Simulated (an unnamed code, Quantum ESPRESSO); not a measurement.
# Work function of W(110), 5 layers, part 2 of 5

Aim: the work function of each face of W(110), 5 layers, and how it moves with functional, pseudopotentials and boundary condition.

Quantum ESPRESSO 7.5; plane-wave DFT, PBE, GBRV ultrasoft pseudopotentials; geometry and cross-check by the unnamed code with PAW datasets.

So far. Step 2 (Geometry from the unnamed code): The relaxation lowers the energy by 6 meV an atom. Held were the atoms numbered 3; the forces quoted are those on the free ones.

## (3) Self-consistent run

The work function is the vacuum level less the Fermi level, so the run needs a vacuum wide enough for a flat potential.

Level of this step: plane-wave DFT, PBE, GBRV ultrasoft pseudopotentials (Quantum ESPRESSO 7.5).

scf.in

```
&control
  prefix = 'scf'
  outdir = './out'
  pseudo_dir = './pseudo'
  calculation = 'scf'
  tprnfor = .true.
/
&system
  ibrav = 0
  nat = 5
  ntyp = 1
  ecutwfc = 40
  ecutrho = 200
  occupations = 'smearing'
  smearing = 'mv'
  degauss = 0.02
/
&electrons
  conv_thr = 1e-07
  mixing_beta = 0.4
  electron_maxstep = 120
  mixing_mode = 'local-TF'
/
ATOMIC_SPECIES
  W   183.8400  w_pbe_v1.2.uspp.F.UPF
CELL_PARAMETERS angstrom
  2.23445742850000 -1.58000000000000 0.00000000000000
  2.23445742850000 1.58000000000000 0.00000000000000
  0.00000000000000 0.00000000000000 24.93782971420000
ATOMIC_POSITIONS crystal
  W   -0.000000000000 0.000000000000 0.321149692820
  W   0.500000000000 0.500000000000 0.408912243273
  W   0.000000000000 0.000000000000 0.500000000000
  W   0.500000000000 0.500000000000 0.591087711105
  W   0.000000000000 -0.000000000000 0.678850307004
K_POINTS automatic
  10 10 1 0 0 0
```

Command:

```sh
OMP_NUM_THREADS=1 mpirun -n 4 pw.x -nk 4 -in scf.in > scf.out
```

What it wrote:

```text
Program PWSCF v.7.5 starts
[citation notice left out]

     Parallel version (MPI & OpenMP), running on       4 processor cores
     Number of MPI processes:                 4
     Threads/MPI process:                     1

     MPI processes distributed on     1 nodes
[...]
Current dimensions of program PWSCF are:
     Max number of different atomic species (ntypx) = 10
     Max number of k-points (npk) =  40000
     Max angular momentum in pseudopotentials (lmaxx) =  4
     Message from routine setup:
     using ibrav=0 with symmetry is DISCOURAGED, use correct ibrav instead

     K-points division:     npool     =       4
     Subspace diagonalization in iterative solution of the eigenvalue problem:
     a serial algorithm will be used

     G-vector sticks info
     --------------------
     sticks:   dense  smooth     PW     G-vecs:    dense   smooth      PW
     Sum         399     321     99                56799    40549    7627

     Using Slab Decomposition

     bravais-lattice index     =            0
     lattice parameter (alat)  =       5.1715  a.u.
     unit-cell volume          =    1188.2681 (a.u.)^3
     number of atoms/cell      =            5
     number of atomic types    =            1
     number of electrons       =        70.00
     number of Kohn-Sham states=           42
     kinetic-energy cutoff     =      40.0000  Ry
     charge density cutoff     =     200.0000  Ry
     scf convergence threshold =      1.0E-07
     mixing beta               =       0.4000
     number of iterations used =            8  local-TF  mixing
     Exchange-correlation= SLA  PW   PBE  PBE
                           (   1   4   3   4   0   0   0)

     celldm(1)=   5.171501  celldm(2)=   0.000000  celldm(3)=   0.000000
     celldm(4)=   0.000000  celldm(5)=   0.000000  celldm(6)=   0.000000

     crystal axes: (cart. coord. in units of alat)
               a(1) = (   0.816497  -0.577350   0.000000 )
               a(2) = (   0.816497   0.577350   0.000000 )
               a(3) = (   0.000000   0.000000   9.112571 )

     reciprocal axes: (cart. coord. in units 2 pi/alat)
               b(1) = (  0.612372 -0.866025  0.000000 )
               b(2) = (  0.612372  0.866025 -0.000000 )
               b(3) = ( -0.000000  0.000000  0.109739 )

     PseudoPot. # 1 for W  read from file:
     ./pseudo/w_pbe_v1.2.uspp.F.UPF
     Pseudo is Ultrasoft + core correction, Zval = 14.0
     Generated by new atomic code, or converted to UPF format
     Using radial grid of  923 points,  8 beta functions with:
                l(1) =   0
                l(2) =   0
                l(3) =   0
                l(4) =   1
                l(5) =   1
                l(6) =   2
                l(7) =   2
                l(8) =   3
     Q(r) pseudized with  6 coefficients,  rinner =    1.350   1.350   1.350
                                                       1.350   1.350   1.350
                                                       1.350

     atomic species   valence    mass     pseudopotential
     W                14.00   183.84000     W ( 1.00)

      8 Sym. Ops., with inversion, found

   Cartesian axes

     site n.     atom                  positions (alat units)
         1        W      tau(   1) = (   0.0000000   0.0000000   2.9264995  )
         2        W      tau(   2) = (   0.8164966   0.0000000   3.7262420  )
         3        W      tau(   3) = (   0.0000000   0.0000000   4.5562857  )
         4        W      tau(   4) = (   0.8164966   0.0000000   5.3863289  )
         5        W      tau(   5) = (   0.0000000   0.0000000   6.1860718  )

     number of k points=    31  Marzari-Vanderbilt smearing, width (Ry)=  0.0200
                       cart. coord. in units 2pi/alat
        k(    1) = (   0.0000000   0.0000000   0.0000000), wk =   0.0200000
        k(    2) = (   0.0612372   0.0866025   0.0000000), wk =   0.0800000
        k(    3) = (   0.1224745   0.1732051   0.0000000), wk =   0.0800000
        k(    4) = (   0.1837117   0.2598076   0.0000000), wk =   0.0800000
        k(    5) = (   0.2449490   0.3464102   0.0000000), wk =   0.0800000
        k(    6) = (  -0.3061862  -0.4330127   0.0000000), wk =   0.0400000
        k(    7) = (   0.1224745  -0.0000000   0.0000000), wk =   0.0400000
        k(    8) = (   0.1837117   0.0866025   0.0000000), wk =   0.0800000
        k(    9) = (   0.2449490   0.1732051   0.0000000), wk =   0.0800000
        k(   10) = (   0.3061862   0.2598076   0.0000000), wk =   0.0800000
[...]
k(   31) = (  -0.6123724   0.0000000   0.0000000), wk =   0.0200000

     Dense  grid:    56799 G-vectors     FFT dimensions: (  24,  24, 216)

     Smooth grid:    40549 G-vectors     FFT dimensions: (  24,  24, 192)

     Initial potential from superposition of free atoms

     starting charge      69.4983, renormalised to      70.0000

     negative rho (up, down):  3.179E-01 0.000E+00
     Starting wfcs are   65 randomized atomic wfcs

     Self-consistent Calculation

     iteration #  1     ecut=    40.00 Ry     beta= 0.40
     Davidson diagonalization with overlap
     ethr =  1.00E-02,  avg # of iterations =  2.0

     negative rho (up, down):  3.170E-01 0.000E+00

     total energy              =    -795.53688779 Ry
     estimated scf accuracy    <       0.73442782 Ry

     iteration #  2     ecut=    40.00 Ry     beta= 0.40
[...]
negative rho (up, down):  3.191E-01 0.000E+00

[...]
total energy              =    -795.43119596 Ry
     estimated scf accuracy    <       0.37494190 Ry

     iteration #  3     ecut=    40.00 Ry     beta= 0.40
[...]
negative rho (up, down):  3.241E-01 0.000E+00

[...]
total energy              =    -795.47122043 Ry
     estimated scf accuracy    <       0.00978721 Ry

     iteration #  4     ecut=    40.00 Ry     beta= 0.40
[...]
negative rho (up, down):  3.328E-01 0.000E+00

[...]
total energy              =    -795.47113663 Ry
     estimated scf accuracy    <       0.00546031 Ry

     iteration #  5     ecut=    40.00 Ry     beta= 0.40
[...]
negative rho (up, down):  3.327E-01 0.000E+00

[...]
total energy              =    -795.47214235 Ry
     estimated scf accuracy    <       0.01378248 Ry

     iteration #  6     ecut=    40.00 Ry     beta= 0.40
[...]
negative rho (up, down):  3.318E-01 0.000E+00

[...]
total energy              =    -795.47207123 Ry
     estimated scf accuracy    <       0.01330511 Ry

     iteration #  7     ecut=    40.00 Ry     beta= 0.40
[...]
negative rho (up, down):  3.206E-01 0.000E+00

[...]
total energy              =    -795.47051847 Ry
     estimated scf accuracy    <       0.01152031 Ry

     iteration #  8     ecut=    40.00 Ry     beta= 0.40
[...]
negative rho (up, down):  3.209E-01 0.000E+00

[...]
total energy              =    -795.47222479 Ry
     estimated scf accuracy    <       0.00943956 Ry

     iteration #  9     ecut=    40.00 Ry     beta= 0.40
[...]
negative rho (up, down):  3.311E-01 0.000E+00

[...]
total energy              =    -795.46927356 Ry
     estimated scf accuracy    <       0.01003612 Ry

     iteration # 10     ecut=    40.00 Ry     beta= 0.40
[...]
negative rho (up, down):  3.277E-01 0.000E+00

[...]
total energy              =    -795.47051313 Ry
     estimated scf accuracy    <       0.00146287 Ry

     iteration # 11     ecut=    40.00 Ry     beta= 0.40
[...]
negative rho (up, down):  3.300E-01 0.000E+00

[...]
total energy              =    -795.47080225 Ry
     estimated scf accuracy    <       0.00082827 Ry

     iteration # 12     ecut=    40.00 Ry     beta= 0.40
[...]
negative rho (up, down):  3.324E-01 0.000E+00

[...]
total energy              =    -795.47088816 Ry
     estimated scf accuracy    <       0.00012870 Ry

     iteration # 13     ecut=    40.00 Ry     beta= 0.40
[...]
negative rho (up, down):  3.303E-01 0.000E+00

[...]
total energy              =    -795.47078332 Ry
     estimated scf accuracy    <       0.00100909 Ry

     iteration # 14     ecut=    40.00 Ry     beta= 0.40
[...]
negative rho (up, down):  3.303E-01 0.000E+00

[...]
total energy              =    -795.47092668 Ry
     estimated scf accuracy    <       0.00002167 Ry

     iteration # 15     ecut=    40.00 Ry     beta= 0.40
[...]
negative rho (up, down):  3.303E-01 0.000E+00

[...]
total energy              =    -795.47092626 Ry
     estimated scf accuracy    <       0.00000766 Ry

     iteration # 16     ecut=    40.00 Ry     beta= 0.40
[...]
negative rho (up, down):  3.303E-01 0.000E+00

[...]
total energy              =    -795.47092742 Ry
     estimated scf accuracy    <       0.00000010 Ry

     iteration # 17     ecut=    40.00 Ry     beta= 0.40
[...]
negative rho (up, down):  3.303E-01 0.000E+00

[...]
total energy              =    -795.47092749 Ry
     estimated scf accuracy    <       0.00000017 Ry

     iteration # 18     ecut=    40.00 Ry     beta= 0.40
[...]
negative rho (up, down):  3.304E-01 0.000E+00

[...]
End of self-consistent calculation

          k = 0.0000 0.0000 0.0000 (  5029 PWs)   bands (ev):

   -66.6460 -66.6102 -66.5618 -66.3570 -66.3568 -31.3886 -31.1666 -30.8024
   -30.5834 -30.4913 -30.4336 -30.3276 -30.2641 -30.2553 -30.2546 -30.2372
   -30.0624 -30.0569 -29.9008 -29.9006  -1.7045  -0.6636   0.6793   1.4213
     1.4509   4.1339   4.5412   5.2631   5.8173   5.9567   6.0831   6.2217
     6.3616   6.3884   6.7651   7.5093   7.7177   8.2069   9.2447   9.3857
     9.4798   9.5463

          k = 0.0612 0.0866 0.0000 (  5065 PWs)   bands (ev):

   -66.6372 -66.6030 -66.5570 -66.3513 -66.3511 -31.3564 -31.1559 -30.8399
   -30.6235 -30.5157 -30.4957 -30.3205 -30.3067 -30.3004 -30.2920 -30.2699
   -30.1095 -30.0982 -29.9427 -29.9425  -1.3548  -0.3339   1.0077   1.7734
     1.8084   4.2109   4.5891   5.2879   5.5288   5.7152   5.9666   6.0977
     6.1495   6.6254   7.0474   7.0948   7.6393   8.0799   9.0217   9.1192
     9.4433   9.4797

          k = 0.1225 0.1732 0.0000 (  5057 PWs)   bands (ev):

   -66.6134 -66.5842 -66.5448 -66.3361 -66.3359 -31.2689 -31.1478 -30.9687
   -30.7863 -30.6919 -30.5423 -30.4400 -30.4398 -30.3629 -30.3289 -30.2761
   -30.2515 -30.2206 -29.9838 -29.9812  -0.4169   0.4873   1.7314   2.6126
     2.6223   4.3523   4.5824   5.0184   5.1699   5.3566   5.6111   5.8006
     5.9310   6.3314   6.5239   7.6508   7.8892   8.8356   9.0200   9.0786
     9.2108   9.4558

          k = 0.1837 0.2598 0.0000 (  5087 PWs)   bands (ev):

   -66.5820 -66.5609 -66.5317 -66.3173 -66.3172 -31.2305 -31.2241 -31.1082
   -31.0573 -30.8453 -30.6778 -30.6071 -30.5768 -30.4304 -30.3667 -30.3612
   -30.3014 -30.2487 -29.9979 -29.9948   0.7678   1.2789   2.0972   2.9144
     3.2035   4.3996   4.5573   4.7053   5.0057   5.2914   5.5051   5.5674
     5.7965   6.3699   6.3711   8.9770   8.9946   9.0774   9.4212   9.4775
     9.7559   9.9798

          k = 0.2449 0.3464 0.0000 (  5106 PWs)   bands (ev):

   -66.5523 -66.5420 -66.5253 -66.3021 -66.3020 -31.4057 -31.3610 -31.2934
   -31.0802 -30.9813 -30.7700 -30.6537 -30.6139 -30.5210 -30.4900 -30.3484
   -30.2757 -30.2706 -30.0036 -30.0016   1.5455   1.5565   2.0887   2.7026
     3.1693   4.1421   4.2890   4.6311   4.6647   4.9260   5.4720   6.2371
     6.3808   7.4998   7.7711   9.2383   9.4989   9.5814   9.8651  10.0059
    10.0747  10.1973

          k =-0.3062-0.4330 0.0000 (  5092 PWs)   bands (ev):

   -66.5347 -66.5347 -66.5291 -66.2963 -66.2962 -31.4808 -31.4150 -31.3917
   -31.1080 -31.0487 -30.7129 -30.6120 -30.6088 -30.6019 -30.5854 -30.3203
   -30.2992 -30.2631 -30.0072 -30.0017   1.5450   1.6268   2.1928   2.5931
     3.1193   4.0323   4.1846   4.4937   4.5322   4.7074   5.7902   6.4522
     6.9017   8.1681   8.7991   9.4135   9.4534   9.5682   9.8686   9.9036
    10.2451  10.6781

[...]
the Fermi energy is     7.6515 ev

!    total energy              =    -795.47092751 Ry
     estimated scf accuracy    <          6.4E-09 Ry
     smearing contrib. (-TS)   =      -0.00160555 Ry
     internal energy E=F+TS    =    -795.46932195 Ry

     The total energy is F=E-TS. E is the sum of the following terms:
     one-electron contribution =   -6012.48853622 Ry
     hartree contribution      =    3010.18347192 Ry
     xc contribution           =    -206.01737897 Ry
     ewald contribution        =    2412.85312131 Ry

     convergence has been achieved in  18 iterations

     negative rho (up, down):  3.304E-01 0.000E+00

     Forces acting on atoms (cartesian axes, Ry/au):

     atom    1 type  1   force =     0.00000000    0.00000000   -0.00040947
     atom    2 type  1   force =     0.00000000    0.00000000    0.00003460
     atom    3 type  1   force =     0.00000000    0.00000000    0.00000000
     atom    4 type  1   force =     0.00000000    0.00000000   -0.00003460
     atom    5 type  1   force =     0.00000000    0.00000000    0.00040947

     Total force =     0.000581     Total SCF correction =     0.000382
     SCF correction compared to forces is large: reduce conv_thr to get better values

[...]
=------------------------------------------------------------------------------=
   JOB DONE.
=------------------------------------------------------------------------------=
```

Read from the output:

| Quantity | Value |
| --- | --- |
| free energy | -10822.9333 eV |
| Fermi energy | 7.652 eV |

The run needed 18 iterations to bring the estimated error under 1e-07 Ry; the largest force on any atom, held or free, is 0.01 eV/Å.

## (4) Potential by pp.x

The vacuum level is read from the electrostatic potential (plot_num = 11), averaged over planes.

pot.in

```
&inputpp
  prefix = 'scf'
  outdir = './out'
  filplot = 'pot.dat'
  plot_num = 11
/
```

Command:

```sh
OMP_NUM_THREADS=1 mpirun -n 4 pp.x -in pot.in > pot.out
```

What it wrote:

```text
[banner, memory and clock lines left out]
Program POST-PROC v.7.5 starts

          URL

     ./out/scf.save/

     IMPORTANT: XC functional enforced from input :
     Exchange-correlation= PBE
                           (   1   4   3   4   0   0   0)
     Any further DFT definition will be discarded
     Please, verify this is what you really want

     negative rho (up, down):  3.304E-01 0.000E+00

     Calling punch_plot, plot_num =  11
     Writing data to file  pot.dat
     Message from routine chdens:
     namelist plot not found or invalid, exiting
```

Numbers from this step:

| Item | Value |
| --- | --- |
| work function of the upper face | 4.828 eV |
| slope of the potential above | 7.25e-4 eV/Å |
| upper vacuum line continued to the top atoms, over the Fermi level | 4.824 eV |
| work function of the lower face | 4.828 eV |
| slope of the potential below | -5.34e-4 eV/Å |
| lower vacuum line continued to the bottom atoms, over the Fermi level | 4.825 eV |

The potential energy, planar mean oscillates, so the rows of the table below give means over windows of 2.19 Å about each position, cut where the curve ends. Its maxima inside the range that stand out by 2 % of the span (Å: eV): 9.1: -3.29, 11.3: -2.65, 13.6: -2.65, 15.8: -3.29. Its minima: 8.0: -15.2, 10.2: -15.9, 12.5: -15.8, 14.8: -15.9, 17.0: -15.2.

Electrostatic potential energy of an electron; zero at the Fermi level. Table of potential energy, planar mean by z; means over each step:

| z (Å) | potential energy, planar mean (eV) |
| --- | --- |
| 1.09 | 4.83 |
| 3.29 | 4.83 |
| 5.48 | 4.40 |
| 7.67 | -8.46 |
| 9.86 | -10.0 |
| 12.05 | -9.69 |
| 14.24 | -9.68 |
| 16.43 | -9.70 |
| 18.62 | 1.74 |
| 20.81 | 4.81 |
| 23.00 | 4.83 |

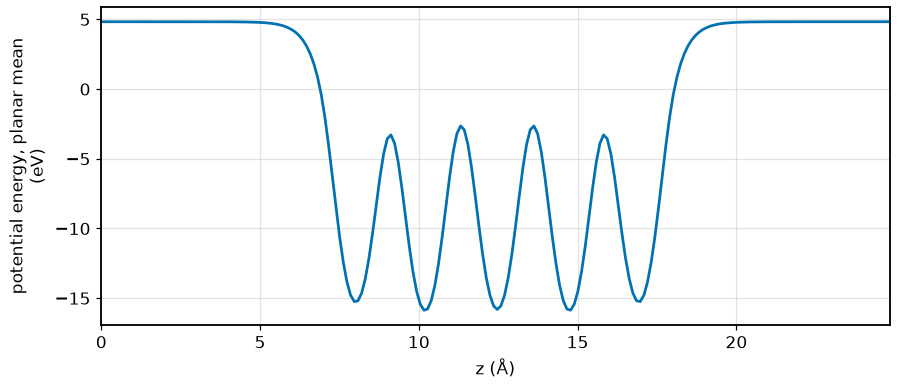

Potential energy, planar mean against z.

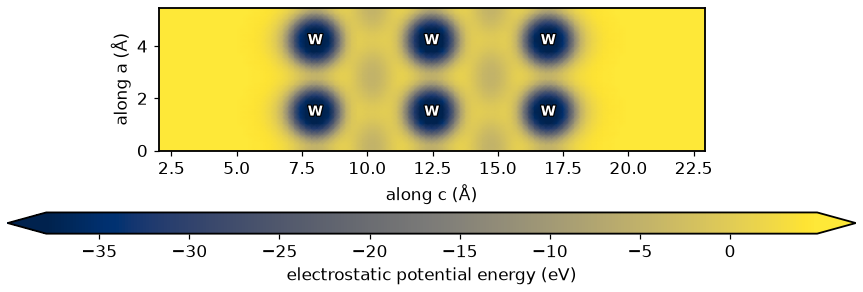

Electrostatic potential energy in the ca plane at fractional y = 0.000, with atoms of W within 0.2 Å of it. With pseudopotentials it is smooth inside the atoms' cores, unlike the true potential. The map starts off the cell's origin, so that atoms lie inside it. The far vacuum is left out of the map.

The vacuum is flat to 0.7 meV/Å, so its level is well defined. Inside the slab the curve depends on the local part of the pseudopotentials; only the vacuum level has a meaning of its own.

## (5) Macroscopic average

average.x takes the planar mean and smooths it over a window of one repeat.

avg.in

```
1
pot.dat
1.0
446
3
4.2225125771
```

Command:

```sh
OMP_NUM_THREADS=1 average.x < avg.in > avg.out
```

What it wrote:

```text
[banner, memory and clock lines left out]
Program AVERAGE v.7.5 starts

          URL

     Reading header from file  pot.dat
     Reading data from file  pot.dat
     Output written to file avg.dat

[...]
```

Read from the output:

- average.x's running mean inside the slab, on the run's own zero: -1.979 eV
- mean potential by an exact Fourier window inside the slab, on the run's own zero: -1.982 eV

The potential energy (planar mean) oscillates, so the rows of the table below give means over windows of 2.24 Å about each position, cut where the curve ends. Its maxima inside the range that stand out by 2 % of the span (Å: eV): 9.1: -3.28, 11.4: -2.64, 13.6: -2.64, 15.8: -3.28. Its minima: 8.0: -15.3, 10.2: -15.9, 12.5: -15.8, 14.8: -15.9, 16.9: -15.3.

Electrostatic potential energy of an electron; zero at the Fermi level; window 2.2345 Å. The potential energy by z; means over each step:

| z (Å) | planar mean (eV) | running mean (eV) |
| --- | --- | --- |
| 1.12 | 4.83 | 4.83 |
| 3.36 | 4.83 | 4.82 |
| 5.60 | 4.23 | 3.45 |
| 7.84 | -8.88 | -7.71 |
| 10.08 | -9.86 | -9.84 |
| 12.32 | -9.70 | -9.62 |
| 14.56 | -9.76 | -9.77 |
| 16.80 | -9.37 | -8.68 |
| 19.04 | 3.61 | 2.46 |
| 21.28 | 4.82 | 4.81 |
| 23.52 | 4.83 | 4.83 |

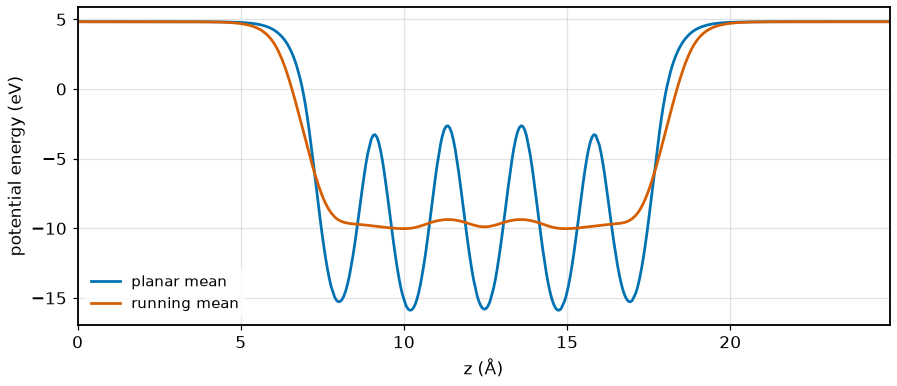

Potential energy, plotted against z.

Where the running mean is not flat inside, average.x's window, rounded to the grid, doesn't match the spacings there.

## (6) Valence density

The density shows how far the electrons spill into the vacuum.

rho.in

```
&inputpp
  prefix = 'scf'
  outdir = './out'
  filplot = 'rho.dat'
  plot_num = 0
/
```

Command:

```sh
OMP_NUM_THREADS=1 mpirun -n 4 pp.x -in rho.in > rho.out
```

What it wrote:

```text
[banner, memory and clock lines left out]
Program POST-PROC v.7.5 starts

          URL

     ./out/scf.save/

     IMPORTANT: XC functional enforced from input :
     Exchange-correlation= PBE
                           (   1   4   3   4   0   0   0)
     Any further DFT definition will be discarded
     Please, verify this is what you really want

     negative rho (up, down):  3.304E-01 0.000E+00

     Calling punch_plot, plot_num =   0
     Writing data to file  rho.dat
     Message from routine chdens:
     namelist plot not found or invalid, exiting
```

Read from the output:

* electrons by integration: 70.00 e

The valence density, planar mean oscillates, so the rows of the table below give means over windows of 2.19 Å about each position, cut where the curve ends. Its maxima inside the range that stand out by 2 % of the span (Å: e/Å³): 7.9: 1.41, 8.2: 1.43, 10.0: 1.41, 10.4: 1.41, 12.2: 1.41, 12.7: 1.41, 14.5: 1.41, 14.9: 1.41, 16.7: 1.43, 17.1: 1.41. Its minima: 8.0: 1.38, 9.1: 0.372, 10.2: 1.38, 11.3: 0.334, 12.5: 1.37, 13.6: 0.334, 14.8: 1.38, 15.8: 0.372, 17.0: 1.38.

Mean over planes. Table of valence density, planar mean by z; means over each step:

| z (Å) | valence density, planar mean (e/Å³) |
| --- | --- |
| 3.29 | 6.8e-5 |
| 5.48 | 0.0136 |
| 7.67 | 0.826 |
| 9.86 | 0.902 |
| 12.05 | 0.884 |
| 14.24 | 0.879 |
| 16.43 | 0.904 |
| 18.62 | 0.116 |
| 20.81 | 5.4e-4 |
| 23.00 | 2.9e-6 |

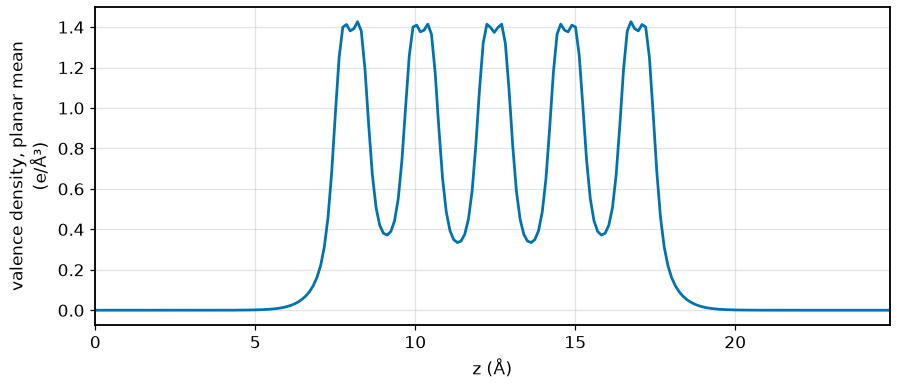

Valence density, planar mean against z.

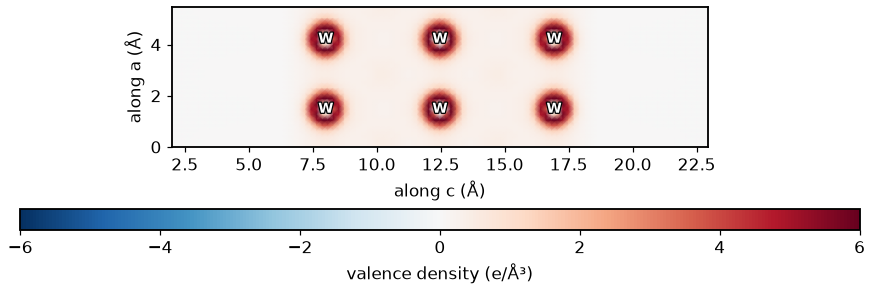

Valence density in the ca plane at fractional y = 0.000, with atoms of W within 0.2 Å of it. It is the smooth field of the valence electrons, not physical close to the nuclei. The map starts off the cell's origin, so that atoms lie inside it. The far vacuum is left out of the map.

The density integrates to 70.000 electrons, as the 70 of the input ask.

(Continued in part 3 of 5.)

[Logs are printed without paths, hosts, clocks, repeated set-up lines and the standing remarks that a program may print on its own settings, such as how far it seeks lower states.]

[Hosts, paths, dates, database ids (printed as entryN), source tags and the programs' standing remarks are cut or masked in the printed files.]

[Maps of the electrostatic potential energy from the unnamed code leave out the sawtooth potential of an applied field or a dipole correction, so their vacuum need not be flat; planar profiles and work functions include it.]
